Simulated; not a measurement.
# Filling a parabolic well with ω = 0.603 hartree*, with a point charge of +1 at the centre, 1 to 12 electrons, part 2 of 2

a radial solver, non-relativistic spin-polarised Kohn-Sham, LDA (Slater exchange, Perdew-Wang correlation), spherically averaged shells.

### Step 11. N = 10

Trying: add 2s down. Settings:

```ini
kind = parabolic
xc = PW
omega = 0.603  # hartree
z = 1  # e
electrons = 10
background = 0  # e
configuration = 1s2 1p6 2s2
```

Results of the run (chosen fields of its result record, rounded):

```text
status: converged
energy_total [hartree]: 26.6701645
energy_kinetic [hartree]: 5.48812
energy_external [hartree]: 4.817996
energy_hartree [hartree]: 19.78123
energy_xc [hartree]: -3.417177
energy_background [hartree]: 0.0
orbitals [level, occupation, hartree, mean radius in bohr]:
  - ["1s up", 1, 4.13313, 1.66775]
  - ["1p up", 3, 4.56623, 2.42652]
  - ["2s up", 1, 4.87094, 2.3474]
  - ["1s down", 1, 4.13313, 1.66775]
  - ["1p down", 3, 4.56623, 2.42652]
  - ["2s down", 1, 4.87094, 2.3474]
r2_mean [bohr^2]: 5.947398
mag [bohr magneton]: 0
err: 1.9e-09
alpha [bohr^3]: 22.77078
```

Trying: add 1d up. Changed: configuration = 1s2 1p6 1d(up 1, down 0) 2s(up 1, down 0).

Result:

```text
status: converged
energy_total [hartree]: 26.7475968
energy_kinetic [hartree]: 5.460775
energy_external [hartree]: 5.087124
energy_hartree [hartree]: 19.61074
energy_xc [hartree]: -3.411044
energy_background [hartree]: 0.0
orbitals [level, occupation, hartree, mean radius in bohr]:
  - ["1s up", 1, 4.07315, 1.57239]
  - ["1p up", 3, 4.54637, 2.40668]
  - ["1d up", 1, 4.93954, 2.79501]
  - ["2s up", 1, 4.81674, 2.36029]
  - ["1s down", 1, 4.11653, 1.6106]
  - ["1p down", 3, 4.57587, 2.39946]
r2_mean [bohr^2]: 5.955559
mag [bohr magneton]: 2
err: 3.6e-10
```

Trying: add 1d down. Changed: configuration = 1s2 1p6 1d(up 0, down 1) 2s(up 1, down 0).

Result:

```text
status: converged
energy_total [hartree]: 26.7604904
energy_kinetic [hartree]: 5.458633
energy_external [hartree]: 5.095613
energy_hartree [hartree]: 19.60412
energy_xc [hartree]: -3.397872
energy_background [hartree]: 0.0
orbitals [level, occupation, hartree, mean radius in bohr]:
  - ["1s up", 1, 4.0805, 1.55513]
  - ["1p up", 3, 4.56225, 2.40115]
  - ["2s up", 1, 4.82812, 2.37139]
  - ["1s down", 1, 4.10561, 1.6266]
  - ["1p down", 3, 4.55744, 2.40551]
  - ["1d down", 1, 4.95117, 2.79103]
r2_mean [bohr^2]: 5.958149
mag [bohr magneton]: 0
err: 2.8e-10
```

Trying: move 2s up to 1d up. Changed: configuration = 1s2 1p6 1d(up 1, down 0) 2s(up 0, down 1).

Result:

```text
status: converged
energy_total [hartree]: 26.7604904
energy_kinetic [hartree]: 5.458633
energy_external [hartree]: 5.095613
energy_hartree [hartree]: 19.60412
energy_xc [hartree]: -3.397872
energy_background [hartree]: 0.0
orbitals [level, occupation, hartree, mean radius in bohr]:
  - ["1s up", 1, 4.10561, 1.6266]
  - ["1p up", 3, 4.55744, 2.40551]
  - ["1d up", 1, 4.95117, 2.79103]
  - ["1s down", 1, 4.0805, 1.55513]
  - ["1p down", 3, 4.56225, 2.40115]
  - ["2s down", 1, 4.82812, 2.37139]
r2_mean [bohr^2]: 5.958149
mag [bohr magneton]: 0
err: 2.8e-10
```

Trying: move 2s down to 1d up: the same state as a run above.

Trying: move 2s down to 1d down: the same state as a run above.

| candidate | configuration | above the lowest (hartree*) |
| --- | --- | --- |
| add 2s down | 1s2 1p6 2s2 | lowest |
| add 1d up | 1s2 1p6 1d(up 1, down 0) 2s(up 1, down 0) | 0.0774 |
| add 1d down | 1s2 1p6 1d(up 0, down 1) 2s(up 1, down 0) | 0.0903 |
| move 2s up to 1d up | 1s2 1p6 1d(up 1, down 0) 2s(up 0, down 1) | 0.0903 |
| move 2s down to 1d up | 1s2 1p6 1d(up 1, down 0) 2s(up 1, down 0) | 0.0774 |
| move 2s down to 1d down | 1s2 1p6 1d(up 0, down 1) 2s(up 1, down 0) | 0.0903 |

The series goes on from 1s2 1p6 2s2.

From the same record, its empty bound levels (hartree) and its density (bohr, e/bohr³):

```text
empty: [["1d up", 4.9535], ["1f up", 5.3714], ["2p up", 5.4652], ["1g up", 5.8182], ["1d down", 4.9535], ["1f down", 5.3714], ["2p down", 5.4652], ["1g down", 5.8182]]
r: [0.09755, 0.3427, 0.5878, 0.8329, 1.078, 1.323, 1.568, 1.813, 2.059, 2.304, 2.549, 2.794, 3.039, 3.284, 3.529, 3.774, 4.02, 4.265, 4.51, 4.755]
n: [0.7857, 0.4864, 0.3088, 0.2042, 0.1437, 0.1098, 0.09115, 0.0801, 0.07141, 0.06223, 0.05159, 0.04, 0.02872, 0.01898, 0.01151, 0.006392, 0.003239, 0.001508, 0.0006431, 0.0002513]
```

### Step 12. Electron number 11

Trying: add 1d up. Settings:

```ini
kind = parabolic
xc = PW
omega = 0.603  # hartree
z = 1  # e
electrons = 11
background = 0  # e
configuration = 1s2 1p6 1d(up 1, down 0) 2s2
```

Results of the run (chosen fields of its result record, rounded):

```text
status: converged
energy_total [hartree]: 31.7643435
energy_kinetic [hartree]: 6.056854
energy_external [hartree]: 6.415298
energy_hartree [hartree]: 23.04271
energy_xc [hartree]: -3.750519
energy_background [hartree]: 0.0
orbitals [level, occupation, hartree, mean radius in bohr]:
  - ["1s up", 1, 4.44269, 1.69759]
  - ["1p up", 3, 4.86028, 2.46918]
  - ["1d up", 1, 5.23444, 2.84442]
  - ["2s up", 1, 5.15415, 2.37104]
  - ["1s down", 1, 4.45234, 1.68179]
  - ["1p down", 3, 4.87632, 2.46493]
  - ["2s down", 1, 5.16556, 2.38205]
r2_mean [bohr^2]: 6.355064
mag [bohr magneton]: 1
err: 7.8e-10
```

Trying: add 1f up. Changed: configuration = 1s2 1p6 2s2 1f(up 1, down 0).

Result:

```text
status: converged
energy_total [hartree]: 32.1705492
energy_kinetic [hartree]: 6.358677
energy_external [hartree]: 6.670461
energy_hartree [hartree]: 22.86449
energy_xc [hartree]: -3.723084
energy_background [hartree]: 0.0
orbitals [level, occupation, hartree, mean radius in bohr]:
  - ["1s up", 1, 4.42448, 1.68682]
  - ["1p up", 3, 4.84674, 2.46282]
  - ["2s up", 1, 5.13936, 2.3741]
  - ["1f up", 1, 5.62946, 3.13342]
  - ["1s down", 1, 4.43019, 1.67012]
  - ["1p down", 3, 4.86005, 2.45151]
  - ["2s down", 1, 5.15167, 2.38042]
r2_mean [bohr^2]: 6.47277
mag [bohr magneton]: 1
err: 7e-10
```

Trying: move 2s down to 1d up. Changed: configuration = 1s2 1p6 1d(up 2, down 0) 2s(up 1, down 0).

Result:

```text
status: converged
energy_total [hartree]: 31.8290794
energy_kinetic [hartree]: 6.031712
energy_external [hartree]: 6.674582
energy_hartree [hartree]: 22.88325
energy_xc [hartree]: -3.760461
energy_background [hartree]: 0.0
orbitals [level, occupation, hartree, mean radius in bohr]:
  - ["1s up", 1, 4.38551, 1.59732]
  - ["1p up", 3, 4.84301, 2.44884]
  - ["1d up", 2, 5.2229, 2.83742]
  - ["2s up", 1, 5.10233, 2.38737]
  - ["1s down", 1, 4.43633, 1.6231]
  - ["1p down", 3, 4.88634, 2.43775]
r2_mean [bohr^2]: 6.360202
mag [bohr magneton]: 3
err: 3.8e-10
```

Trying: move 2s down to 1d down. Changed: configuration = 1s2 1p6 1d(up 1, down 1) 2s(up 1, down 0).

Result:

```text
status: converged
energy_total [hartree]: 31.8580477
energy_kinetic [hartree]: 6.026378
energy_external [hartree]: 6.68953
energy_hartree [hartree]: 22.87241
energy_xc [hartree]: -3.730275
energy_background [hartree]: 0.0
orbitals [level, occupation, hartree, mean radius in bohr]:
  - ["1s up", 1, 4.39145, 1.5809]
  - ["1p up", 3, 4.85656, 2.44411]
  - ["1d up", 1, 5.23773, 2.83845]
  - ["2s up", 1, 5.11156, 2.39796]
  - ["1s down", 1, 4.4252, 1.63923]
  - ["1p down", 3, 4.86789, 2.44372]
  - ["1d down", 1, 5.24937, 2.83483]
r2_mean [bohr^2]: 6.365361
mag [bohr magneton]: 1
err: 2.3e-10
```

| candidate | configuration | above the lowest (hartree*) |
| --- | --- | --- |
| add 1d up | 1s2 1p6 1d(up 1, down 0) 2s2 | lowest |
| add 1f up | 1s2 1p6 2s2 1f(up 1, down 0) | 0.406 |
| move 2s down to 1d up | 1s2 1p6 1d(up 2, down 0) 2s(up 1, down 0) | 0.0647 |
| move 2s down to 1d down | 1s2 1p6 1d(up 1, down 1) 2s(up 1, down 0) | 0.0937 |

Kept: 1s2 1p6 1d(up 1, down 0) 2s2.

### Step 13. 12 electrons

Trying: add 1d up. Settings:

```ini
kind = parabolic
xc = PW
omega = 0.603  # hartree
z = 1  # e
electrons = 12
background = 0  # e
configuration = 1s2 1p6 1d(up 2, down 0) 2s2
```

Results of the run (chosen fields of its result record, rounded):

```text
status: converged
energy_total [hartree]: 37.1381205
energy_kinetic [hartree]: 6.598404
energy_external [hartree]: 8.102048
energy_hartree [hartree]: 26.53499
energy_xc [hartree]: -4.097323
energy_background [hartree]: 0.0
orbitals [level, occupation, hartree, mean radius in bohr]:
  - ["1s up", 1, 4.7466, 1.72513]
  - ["1p up", 3, 5.15046, 2.5101]
  - ["1d up", 2, 5.51261, 2.88544]
  - ["2s up", 1, 5.43396, 2.395]
  - ["1s down", 1, 4.76466, 1.6945]
  - ["1p down", 3, 5.18034, 2.50245]
  - ["2s down", 1, 5.45504, 2.41664]
r2_mean [bohr^2]: 6.733134
mag [bohr magneton]: 2
err: 1.8e-09
```

Trying: add 1d down. Changed: configuration = 1s2 1p6 1d(up 1, down 1) 2s2.

Result:

```text
status: converged
energy_total [hartree]: 37.153971
energy_kinetic [hartree]: 6.595492
energy_external [hartree]: 8.108425
energy_hartree [hartree]: 26.53065
energy_xc [hartree]: -4.080596
energy_background [hartree]: 0.0
orbitals [level, occupation, hartree, mean radius in bohr]:
  - ["1s up", 1, 4.75479, 1.71044]
  - ["1p up", 3, 5.16423, 2.50659]
  - ["1d up", 1, 5.52727, 2.88692]
  - ["2s up", 1, 5.44338, 2.40523]
  - ["1s down", 1, 4.75479, 1.71044]
  - ["1p down", 3, 5.16423, 2.50659]
  - ["1d down", 1, 5.52727, 2.88692]
  - ["2s down", 1, 5.44338, 2.40523]
r2_mean [bohr^2]: 6.735704
mag [bohr magneton]: 0
err: 5.3e-11
```

Trying: add 1f up. Changed: configuration = 1s2 1p6 1d(up 1, down 0) 2s2 1f(up 1, down 0).

Result:

```text
status: converged
energy_total [hartree]: 37.5330001
energy_kinetic [hartree]: 6.896925
energy_external [hartree]: 8.351028
energy_hartree [hartree]: 26.35609
energy_xc [hartree]: -4.071041
energy_background [hartree]: 0.0
orbitals [level, occupation, hartree, mean radius in bohr]:
  - ["1s up", 1, 4.72933, 1.71449]
  - ["1p up", 3, 5.13761, 2.50338]
  - ["1d up", 1, 5.50164, 2.88127]
  - ["2s up", 1, 5.42019, 2.39753]
  - ["1f up", 1, 5.89708, 3.17264]
  - ["1s down", 1, 4.74375, 1.68314]
  - ["1p down", 3, 5.16504, 2.48907]
  - ["2s down", 1, 5.44207, 2.41494]
r2_mean [bohr^2]: 6.838812
mag [bohr magneton]: 2
err: 1.8e-09
```

Trying: move 1d up to 1d down: the same state as a run above.

Trying: move 2s down to 1d up. Changed: configuration = 1s2 1p6 1d(up 3, down 0) 2s(up 1, down 0).

Result:

```text
status: converged
energy_total [hartree]: 37.1922636
energy_kinetic [hartree]: 6.575061
energy_external [hartree]: 8.352468
energy_hartree [hartree]: 26.38574
energy_xc [hartree]: -4.121008
energy_background [hartree]: 0.0
orbitals [level, occupation, hartree, mean radius in bohr]:
  - ["1s up", 1, 4.69178, 1.62047]
  - ["1p up", 3, 5.1352, 2.48949]
  - ["1d up", 3, 5.50289, 2.87873]
  - ["2s up", 1, 5.3841, 2.41448]
  - ["1s down", 1, 4.74909, 1.63434]
  - ["1p down", 3, 5.19061, 2.47517]
r2_mean [bohr^2]: 6.736097
mag [bohr magneton]: 4
err: 7.4e-10
```

Trying: move 2s down to 1d down. Changed: configuration = 1s2 1p6 1d(up 2, down 1) 2s(up 1, down 0).

Result:

```text
status: converged
energy_total [hartree]: 37.2350454
energy_kinetic [hartree]: 6.567219
energy_external [hartree]: 8.372889
energy_hartree [hartree]: 26.37118
energy_xc [hartree]: -4.076247
energy_background [hartree]: 0.0
orbitals [level, occupation, hartree, mean radius in bohr]:
  - ["1s up", 1, 4.69663, 1.60461]
  - ["1p up", 3, 5.14699, 2.48527]
  - ["1d up", 2, 5.51577, 2.87978]
  - ["2s up", 1, 5.39175, 2.42465]
  - ["1s down", 1, 4.73788, 1.65062]
  - ["1p down", 3, 5.17223, 2.48103]
  - ["1d down", 1, 5.54229, 2.87772]
r2_mean [bohr^2]: 6.743056
mag [bohr magneton]: 2
err: 5.4e-10
```

| candidate | configuration | above the lowest (hartree*) |
| --- | --- | --- |
| add 1d up | 1s2 1p6 1d(up 2, down 0) 2s2 | lowest |
| add 1d down | 1s2 1p6 1d(up 1, down 1) 2s2 | 0.0159 |
| add 1f up | 1s2 1p6 1d(up 1, down 0) 2s2 1f(up 1, down 0) | 0.395 |
| move 1d up to 1d down | 1s2 1p6 1d(up 1, down 1) 2s2 | 0.0159 |
| move 2s down to 1d up | 1s2 1p6 1d(up 3, down 0) 2s(up 1, down 0) | 0.0541 |
| move 2s down to 1d down | 1s2 1p6 1d(up 2, down 1) 2s(up 1, down 0) | 0.0969 |

Lowest: 1s2 1p6 1d(up 2, down 0) 2s2.

From the same record, its empty bound levels (hartree) and its density (bohr, e/bohr³):

```text
empty: [["1f up", 5.9069], ["2p up", 6.0081], ["1g up", 6.3316], ["1d down", 5.5444], ["1f down", 5.9378], ["2p down", 6.0277], ["1g down", 6.3602]]
r: [0.1038, 0.3646, 0.6254, 0.8862, 1.147, 1.408, 1.669, 1.929, 2.19, 2.451, 2.712, 2.973, 3.234, 3.494, 3.755, 4.016, 4.277, 4.538, 4.798, 5.059]
n: [0.7479, 0.4494, 0.2781, 0.1809, 0.1278, 0.1006, 0.08766, 0.08096, 0.07495, 0.06668, 0.05554, 0.04264, 0.0299, 0.01909, 0.01102, 0.005755, 0.002717, 0.00116, 0.00045, 0.0001578]
```

### Step 14. Trends over these counts

| N | configuration | unpaired | chemical potential (hartree*) | addition energy (hartree*) | rms radius (bohr*) |
| --- | --- | --- | --- | --- | --- |
| 1 | 1s(up 1, down 0) | 1 | -0.1373 | 0.757 | 1.18 |
| 2 | 1s2 | 0 | 0.6200 | 1.27 | 1.33 |
| 3 | 1s2 1p(up 1, down 0) | 1 | 1.889 | 0.375 | 1.65 |
| 4 | 1s2 1p(up 2, down 0) | 2 | 2.264 | 0.376 | 1.83 |
| 5 | 1s2 1p(up 3, down 0) | 3 | 2.640 | 0.460 | 1.96 |
| 6 | 1s2 1p(up 3, down 1) | 2 | 3.100 | 0.333 | 2.07 |
| 7 | 1s2 1p(up 3, down 2) | 1 | 3.434 | 0.333 | 2.16 |
| 8 | 1s2 1p6 | 0 | 3.767 | 0.608 | 2.24 |
| 9 | 1s2 1p6 2s(up 1, down 0) | 1 | 4.375 | 0.345 | 2.35 |
| 10 | 1s2 1p6 2s2 | 0 | 4.719 | 0.375 | 2.44 |
| 11 | 1s2 1p6 1d(up 1, down 0) 2s2 | 1 | 5.094 | 0.280 | 2.52 |
| 12 | 1s2 1p6 1d(up 2, down 0) 2s2 | 2 | 5.374 | - | 2.59 |

Chemical potential E(N) - E(N-1); addition energy E(N+1) + E(N-1) - 2E(N).

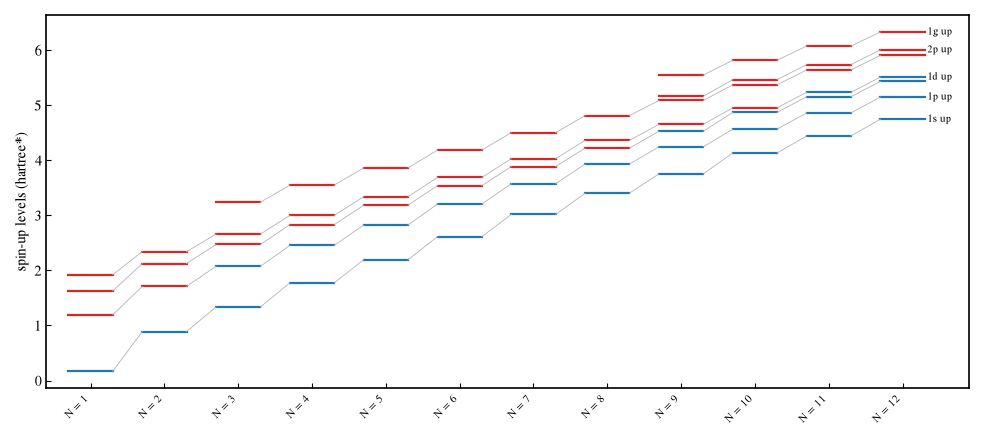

Spin-up levels of the kept configurations; wholly or partly filled blue, empty red.

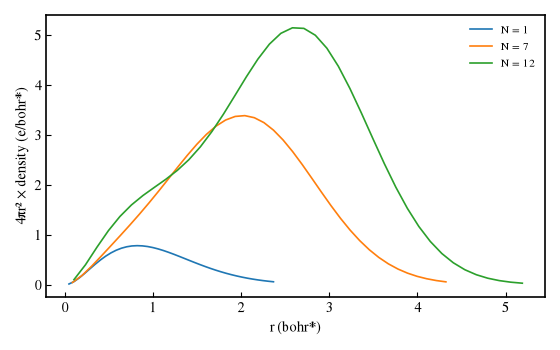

Radial distributions of the electrons.

### Step 15. Summary of results

This closing draws on all 2 parts.

| quantity | value |
| --- | --- |
| closed shells at N | 2, 8 and 10 |
| largest addition energy | 1.27 hartree* at N = 2 (of N = 1 to 11) |
| most unpaired electrons | 3 at N = 5 |
| polarisability at N = 2 | 2.320 bohr*³ |
| configuration at N = 12 | 1s2 1p6 1d(up 2, down 0) 2s2 |

**Reading.** All occupied shells are full at N = 2, 8 and 10; the largest second difference falls on N = 2. The largest moment in range is 3, first at N = 5: exchange favours parallel spins in open shells. The model keeps every shell spherical, so real clusters and dots, which can deform, may order levels otherwise.
